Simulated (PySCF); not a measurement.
# CH2N: geometry relaxation

The run: geometry relaxation of CH2N, multiplicity 2, SMILES C=[N]. Method and program: HF/6-311+G**, UHF (PySCF 2.14.0).

The geometry comes from this level: PBE0-D4/def2-TZVP. Figures and captions count atoms from 1; the log counts them from 0 in places.

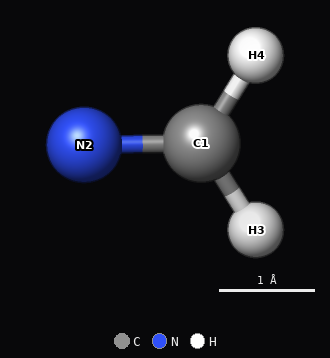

Fig. 1: The structure as given in the input (ball-and-stick view, seen at a tilt; atoms are numbered from 1 in the order of the input). Bond lengths as drawn: C–H 1.10 Å and C–N 1.24 Å.

**Key numbers**

- outcome: converged
- total energy: −93.458173 hartree
- basis functions: 56
- ⟨S²⟩: 0.980
- dipole moment: 2.50 D
- hardware: 1 thread of Arm Neoverse N1, 54 GiB of memory available, shared host
- wall time: 11 s
- peak memory: 0.14 GiB

**Remarks**

The record of the run, not the program, notes: spin contamination. ⟨S²⟩ is 0.98 against 0.75 for a pure state: the solution is spin-contaminated.

**Input file (job.py)**
```python
from pyscf import gto
from pyscf.geomopt.geometric_solver import kernel as optimise

molecule = gto.Mole()
molecule.atom = '''
C   -0.013600  -0.011010  -0.014470
N    0.727340   0.588370   0.773760
H   -0.870960   0.487800  -0.486820
H    0.157230  -1.065160  -0.272460
'''
molecule.max_memory = 1860
molecule.spin = 1
molecule.verbose = 3
molecule.basis = '6-311+g**'
molecule.build()

hf = molecule.UHF()
hf.conv_tol = 1e-10
converged, mol_eq = optimise(hf, maxsteps=60, convergence_set='GAU_TIGHT')
print('converged:', converged)
print(mol_eq.tostring())

hf.reset(mol_eq)
molecule = mol_eq
hf.kernel()
if not hf.converged:
    hf = hf.newton().run(hf.mo_coeff, hf.mo_occ)
etot = hf.e_tot
print('E = %.10f Eh' % etot)
```

Launch command:
```bash
OMP_NUM_THREADS=1 python job.py
```

**What the program printed**
```
#|     Arguments passed to driver run_optimizer():      |#
convergence_set           GAU_TIGHT
customengine              <pyscf.geomopt.geometric_solver.PySCFEngine object>
maxiter                   60
----------------------------------------------------------
Custom engine selected.
Bonds will be generated from interatomic distances less than 1.20 times sum of covalent radii
12 internal coordinates being used (instead of 12 Cartesians)
Internal coordinate system (atoms numbered from 1):
Distance 1-2
Distance 1-3
Distance 1-4
Angle 2-1-4
Angle 3-1-4
Out-of-Plane 1-2-3-4
Translation-X 1-4
Translation-Y 1-4
Translation-Z 1-4
Rotation-A 1-4
Rotation-B 1-4
Rotation-C 1-4
<class 'geometric.internal.Distance'> : 3
<class 'geometric.internal.Angle'> : 2
<class 'geometric.internal.OutOfPlane'> : 1
<class 'geometric.internal.TranslationX'> : 1
<class 'geometric.internal.TranslationY'> : 1
<class 'geometric.internal.TranslationZ'> : 1
<class 'geometric.internal.RotationA'> : 1
<class 'geometric.internal.RotationB'> : 1
<class 'geometric.internal.RotationC'> : 1
> ===== Optimization Info: ====
> Job type: Energy minimization
> Maximum number of optimization cycles: 60
> Initial / maximum trust radius (Angstrom): 0.100 / 0.300
> Convergence Criteria:
> Will converge when all 5 criteria are reached:
>  |Delta-E| < 1.00e-06
>  RMS-Grad  < 1.00e-05
>  Max-Grad  < 1.50e-05
>  RMS-Disp  < 4.00e-05
>  Max-Disp  < 6.00e-05
> === End Optimization Info ===

Geometry optimization cycle 1
Cartesian coordinates (Angstrom)
 Atom        New coordinates             dX        dY        dZ
   C  -0.013600  -0.011010  -0.014470    0.000000  0.000000  0.000000
   N   0.727340   0.588370   0.773760    0.000000  0.000000  0.000000
   H  -0.870960   0.487800  -0.486820    0.000000  0.000000  0.000000
   H   0.157230  -1.065160  -0.272460   -0.000000  0.000000  0.000000

WARN: Mole.unit (angstrom) is changed to Bohr

WARN: HOMO -0.169354950173798 >= LUMO -0.169354950173798

converged SCF energy = -93.4575304365101  <S^2> = 0.93945503  2S+1 = 2.1812428
--------------- UHF_Scanner gradients ---------------
         x                y                z
0 C     0.0190310637     0.0153877012     0.0202431660
1 N    -0.0121357479    -0.0098157782    -0.0129098467
2 H    -0.0071595752     0.0028195236    -0.0044408734
3 H     0.0002642593    -0.0083914467    -0.0028924458
----------------------------------------------
cycle 1: E = -93.4575304365  dE = -93.4575  norm(grad) = 0.0397092
Step    0 : Gradient = 1.985e-02/3.176e-02 (rms/max) Energy = -93.4575304365
Hessian Eigenvalues: 4.50000e-02 5.00000e-02 5.00000e-02 ... 3.38339e-01 3.38348e-01 8.83302e-01

Geometry optimization cycle 2
Cartesian coordinates (Angstrom)
 Atom        New coordinates             dX        dY        dZ
   C  -0.018581  -0.018436  -0.021023   -0.004981 -0.007426 -0.006553
   N   0.725865   0.592483   0.774148   -0.001475  0.004113  0.000388
   H  -0.862138   0.485469  -0.480926    0.008822 -0.002331  0.005894
   H   0.154864  -1.059516  -0.272189   -0.002366  0.005644  0.000271
converged SCF energy = -93.4581081114757  <S^2> = 0.96441495  2S+1 = 2.2040099
--------------- UHF_Scanner gradients ---------------
         x                y                z
0 C     0.0058069122     0.0031962095     0.0056235294
1 N    -0.0049737695    -0.0028274717    -0.0048500327
2 H    -0.0000363090     0.0000575568    -0.0000064396
3 H    -0.0007968337    -0.0004262946    -0.0007670571
----------------------------------------------
cycle 2: E = -93.4581081115  dE = -0.000577675  norm(grad) = 0.0115423
Step    1 : Displace = 8.627e-03/1.109e-02 (rms/max) Trust = 1.000e-01 (=) Grad = 5.771e-03/8.693e-03 (rms/max) E (change) = -93.4581081115 (-5.777e-04) Quality = 1.190
Hessian Eigenvalues: 4.50000e-02 5.00000e-02 5.00000e-02 ... 3.37259e-01 3.61713e-01 6.83792e-01

Geometry optimization cycle 3
Cartesian coordinates (Angstrom)
 Atom        New coordinates             dX        dY        dZ
   C  -0.022769  -0.015463  -0.023128   -0.004188  0.002973 -0.002105
   N   0.732929   0.587738   0.777804    0.007064 -0.004745  0.003656
   H  -0.866732   0.482211  -0.485645   -0.004594 -0.003258 -0.004720
   H   0.156582  -1.054486  -0.269021    0.001718  0.005030  0.003169
converged SCF energy = -93.4581561562002  <S^2> = 0.97936901  2S+1 = 2.2175383
--------------- UHF_Scanner gradients ---------------
         x                y                z
0 C    -0.0000396300     0.0008494108     0.0002839880
1 N     0.0004181237    -0.0008291954     0.0000139461
2 H    -0.0000513212    -0.0011698356    -0.0004710805
3 H    -0.0003271724     0.0011496202     0.0001731464
----------------------------------------------
cycle 3: E = -93.4581561562  dE = -4.80447e-05  norm(grad) = 0.0021721
Step    2 : Displace = 7.226e-03/9.217e-03 (rms/max) Trust = 1.414e-01 (+) Grad = 1.086e-03/1.262e-03 (rms/max) E (change) = -93.4581561562 (-4.804e-05) Quality = 0.701
Hessian Eigenvalues: 4.50000e-02 5.00000e-02 5.00000e-02 ... 3.44467e-01 3.75171e-01 6.07934e-01

Geometry optimization cycle 4
Cartesian coordinates (Angstrom)
 Atom        New coordinates             dX        dY        dZ
   C  -0.022711  -0.019590  -0.024613    0.000058 -0.004127 -0.001484
   N   0.729005   0.591693   0.776261   -0.003924  0.003955 -0.001543
   H  -0.864368   0.487777  -0.481781    0.002364  0.005566  0.003864
   H   0.158084  -1.059880  -0.269858    0.001502 -0.005394 -0.000837
converged SCF energy = -93.4581689042743  <S^2> = 0.98247891  2S+1 = 2.2203413
--------------- UHF_Scanner gradients ---------------
         x                y                z
0 C    -0.0007178258    -0.0010740949    -0.0009467113
1 N     0.0004563395     0.0008296566     0.0006556347
2 H     0.0001743887     0.0003824829     0.0002749314
3 H     0.0000870976    -0.0001380446     0.0000161452
----------------------------------------------
cycle 4: E = -93.4581689043  dE = -1.27481e-05  norm(grad) = 0.00204226
Step    3 : Displace = 5.835e-03/7.204e-03 (rms/max) Trust = 1.414e-01 (=) Grad = 1.021e-03/1.602e-03 (rms/max) E (change) = -93.4581689043 (-1.275e-05) Quality = 0.558
Hessian Eigenvalues: 4.50000e-02 5.00000e-02 5.00000e-02 ... 3.61929e-01 4.00487e-01 6.05143e-01

Geometry optimization cycle 5
Cartesian coordinates (Angstrom)
 Atom        New coordinates             dX        dY        dZ
   C  -0.022475  -0.018218  -0.023918    0.000237  0.001372  0.000694
   N   0.729888   0.590482   0.776488    0.000883 -0.001211  0.000227
   H  -0.865070   0.486275  -0.482874   -0.000702 -0.001501 -0.001093
   H   0.157667  -1.058539  -0.269685   -0.000417  0.001341  0.000172
converged SCF energy = -93.458172617766  <S^2> = 0.97993041  2S+1 = 2.2180446
--------------- UHF_Scanner gradients ---------------
         x                y                z
0 C     0.0000394398     0.0000153362     0.0000369992
1 N    -0.0000128786     0.0000029434    -0.0000091254
2 H    -0.0000133736    -0.0000003024    -0.0000107490
3 H    -0.0000131876    -0.0000179772    -0.0000171248
----------------------------------------------
cycle 5: E = -93.4581726178  dE = -3.71349e-06  norm(grad) = 6.70989e-05
Step    4 : Displace = 1.632e-03/1.993e-03 (rms/max) Trust = 1.414e-01 (=) Grad = 3.355e-05/5.621e-05 (rms/max) E (change) = -93.4581726178 (-3.713e-06) Quality = 0.990
Hessian Eigenvalues: 4.50001e-02 5.00000e-02 5.00000e-02 ... 3.63377e-01 3.94954e-01 6.05244e-01

Geometry optimization cycle 6
Cartesian coordinates (Angstrom)
 Atom        New coordinates             dX        dY        dZ
   C  -0.022512  -0.018219  -0.023960   -0.000038 -0.000001 -0.000041
   N   0.729894   0.590434   0.776479    0.000007 -0.000048 -0.000009
   H  -0.865082   0.486300  -0.482871   -0.000013  0.000025  0.000004
   H   0.157710  -1.058514  -0.269638    0.000044  0.000025  0.000047
converged SCF energy = -93.4581726226142  <S^2> = 0.97996299  2S+1 = 2.2180739
--------------- UHF_Scanner gradients ---------------
         x                y                z
0 C    -0.0000005569    -0.0000046151    -0.0000046722
1 N     0.0000050386     0.0000044619     0.0000062783
2 H    -0.0000011612    -0.0000019821    -0.0000007358
3 H    -0.0000033205     0.0000021353    -0.0000008703
----------------------------------------------
cycle 6: E = -93.4581726226  dE = -4.84825e-09  norm(grad) = 1.22602e-05
Step    5 : Displace = 5.266e-05/7.029e-05 (rms/max) Trust = 2.000e-01 (+) Grad = 6.130e-06/9.204e-06 (rms/max) E (change) = -93.4581726226 (-4.848e-09) Quality = 1.049
Hessian Eigenvalues: 4.52316e-02 4.99915e-02 5.00000e-02 ... 3.73415e-01 4.04855e-01 6.33570e-01

Geometry optimization cycle 7
Cartesian coordinates (Angstrom)
 Atom        New coordinates             dX        dY        dZ
   C  -0.022529  -0.018226  -0.023948   -0.000016 -0.000007  0.000012
   N   0.729887   0.590436   0.776466   -0.000007  0.000003 -0.000013
   H  -0.865080   0.486305  -0.482876    0.000002  0.000005 -0.000006
   H   0.157732  -1.058516  -0.269632    0.000021 -0.000001  0.000006
converged SCF energy = -93.4581726226998  <S^2> = 0.97996168  2S+1 = 2.2180728
--------------- UHF_Scanner gradients ---------------
         x                y                z
0 C    -0.0000023822    -0.0000020697     0.0000041985
1 N     0.0000004536     0.0000003659    -0.0000021606
2 H     0.0000012987     0.0000005103    -0.0000008890
3 H     0.0000006299     0.0000011935    -0.0000011490
----------------------------------------------
cycle 7: E = -93.4581726227  dE = -8.56204e-11  norm(grad) = 6.20263e-06
```

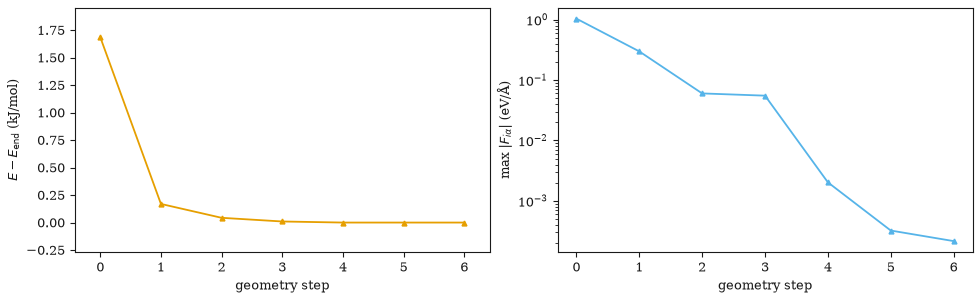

Fig. 2: Progress of the relaxation, step by step (steps are counted from 0). The atom that moves furthest after the best rigid fit is C1 (0.015 Å). By element the largest moves are C 0.015 Å, H 0.007 Å, N 0.004 Å. Among the contacts that change: C1–N2 1.237 → 1.256 Å, C1–H3 1.099 → 1.084 Å. The energy falls by 1.69 kJ/mol in 6 geometry steps. Largest force component: 1 eV/Å at the start, 0.00022 eV/Å at the end. (Atoms are counted from 1 in the order of the input.)

```
Step    6 : Displace = 1.597e-05/2.138e-05 (rms/max) Trust = 2.828e-01 (+) Grad = 3.101e-06/5.252e-06 (rms/max) E (change) = -93.4581726227 (-8.562e-11) Quality = 0.427
Hessian Eigenvalues: 4.52316e-02 4.99915e-02 5.00000e-02 ... 3.73415e-01 4.04855e-01 6.33570e-01
Converged! =D

converged: True
C          -0.02252863       -0.01822584       -0.02394756
N           0.72988679        0.59043635        0.77646582
H          -0.86507981        0.48630528       -0.48287628
H           0.15773164       -1.05851579       -0.26963199

WARN: HOMO -0.16959784790415 >= LUMO -0.16959784790415

converged SCF energy = -93.4581726227035  <S^2> = 0.97996007  2S+1 = 2.2180713
E = -93.4581726227 Eh
```

**Trajectory as extended XYZ (Å, eV, eV/Å), 7 frames, from step=0 to step=6**
```
4
Properties=species:S:1:pos:R:3:forces:R:3 step=0 energy=-2543.10896
C    -0.0136   -0.0110   -0.0145   -0.9786  -0.7913  -1.0409
N     0.7273    0.5884    0.7738    0.6240   0.5047   0.6639
H    -0.8710    0.4878   -0.4868    0.3682  -0.1450   0.2284
H     0.1572   -1.0652   -0.2725   -0.0136   0.4315   0.1487
4
Properties=species:S:1:pos:R:3:forces:R:3 step=1 energy=-2543.12468
C    -0.0186   -0.0184   -0.0210   -0.2986  -0.1644  -0.2892
N     0.7259    0.5925    0.7741    0.2558   0.1454   0.2494
H    -0.8621    0.4855   -0.4809    0.0019  -0.0030   0.0003
H     0.1549   -1.0595   -0.2722    0.0410   0.0219   0.0394
4
Properties=species:S:1:pos:R:3:forces:R:3 step=2 energy=-2543.12599
C    -0.0228   -0.0155   -0.0231    0.0020  -0.0437  -0.0146
N     0.7329    0.5877    0.7778   -0.0215   0.0426  -0.0007
H    -0.8667    0.4822   -0.4856    0.0026   0.0602   0.0242
H     0.1566   -1.0545   -0.2690    0.0168  -0.0591  -0.0089
4
Properties=species:S:1:pos:R:3:forces:R:3 step=3 energy=-2543.12633
C    -0.0227   -0.0196   -0.0246    0.0369   0.0552   0.0487
N     0.7290    0.5917    0.7763   -0.0235  -0.0427  -0.0337
H    -0.8644    0.4878   -0.4818   -0.0090  -0.0197  -0.0141
H     0.1581   -1.0599   -0.2699   -0.0045   0.0071  -0.0008
4
Properties=species:S:1:pos:R:3:forces:R:3 step=4 energy=-2543.12643
C    -0.0225   -0.0182   -0.0239   -0.0020  -0.0008  -0.0019
N     0.7299    0.5905    0.7765    0.0007  -0.0002   0.0005
H    -0.8651    0.4863   -0.4829    0.0007   0.0000   0.0006
H     0.1577   -1.0585   -0.2697    0.0007   0.0009   0.0009
4
Properties=species:S:1:pos:R:3:forces:R:3 step=5 energy=-2543.12643
C    -0.0225   -0.0182   -0.0240    0.0000   0.0002   0.0002
N     0.7299    0.5904    0.7765   -0.0003  -0.0002  -0.0003
H    -0.8651    0.4863   -0.4829    0.0001   0.0001   0.0000
H     0.1577   -1.0585   -0.2696    0.0002  -0.0001   0.0000
4
Properties=species:S:1:pos:R:3:forces:R:3 step=6 energy=-2543.12643
C    -0.0225   -0.0182   -0.0239    0.0001   0.0001  -0.0002
N     0.7299    0.5904    0.7765    0.0000   0.0000   0.0001
H    -0.8651    0.4863   -0.4829   -0.0001   0.0000   0.0000
H     0.1577   -1.0585   -0.2696    0.0000  -0.0001   0.0001
```
